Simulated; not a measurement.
The calculation's input:

```
crystal:
  periodic: [false, false, false]
  atoms:
    - symbol: Cl
      position_ang: [-1.737767, -0.290465, 0.648956]
    - symbol: Ga
      position_ang: [-0.146218, 0.982051, 1.290081]
    - symbol: N
      position_ang: [0.945864, 0.416917, 2.605592]
    - symbol: O
      position_ang: [0.020926, 2.505091, 0.392558]
    - symbol: H
      position_ang: [1.605996, 1.017392, 3.086274]
    - symbol: H
      position_ang: [0.715272, -0.405919, 3.152121]
    - symbol: H
      position_ang: [0.771703, 3.041825, 0.676871]
basis:
  gaussian: {orbitals: def2-TZVPD}
hamiltonian: {xc: pbe0}
output: {forces: true, orbitals: {seedname: orbitals}}
```

Command:

```sh
dft run input.yaml --threads 2 --pin off --max-ram 4350MiB --events-out events.jsonl --progress --plain --runs-dir runs
```

Geometry: r2SCAN-D4/def2-SVP.

Level of theory: isolated molecule in a Gaussian basis; Kohn-Sham density functional theory, functional PBE0.

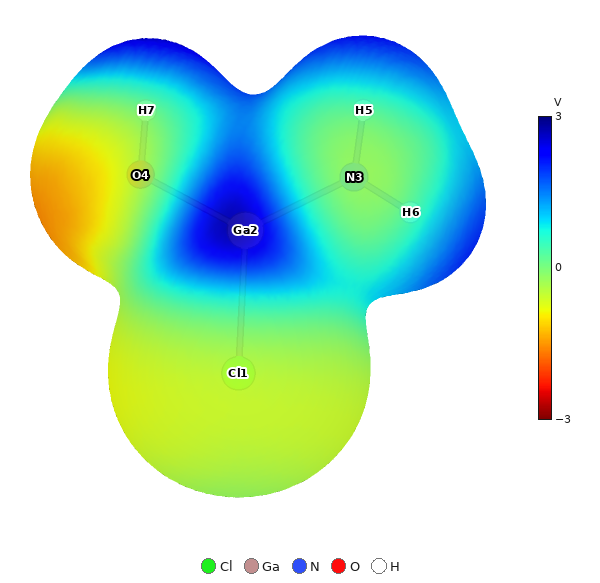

ClGaH3NO (SMILES [NH2][Ga]([OH])[Cl]). The electrostatic potential painted on the density surface at 0.002 e/bohr³, seen across its widest extent; the colour scale runs from red (negative) to blue (positive).

Which sites attract a positive test charge, and which a negative one?

Answer. A positive charge is drawn to the negative regions and a negative charge to the positive ones. The most negative region (about −1.5 V) lies over O4, the most positive (about +2.6 V) over Ga2 and H7. O4 is a likely acceptor of a hydrogen bond.

How polar is the molecule by this calculation?

Answer. Its dipole moment is 3.61 D.

The run behind this (7 atoms in its input) took 5.1 s (wall time) on 2 threads of Intel Xeon Platinum 8488C (Sapphire Rapids). The host was shared, so the time is rough. The program was a development build.
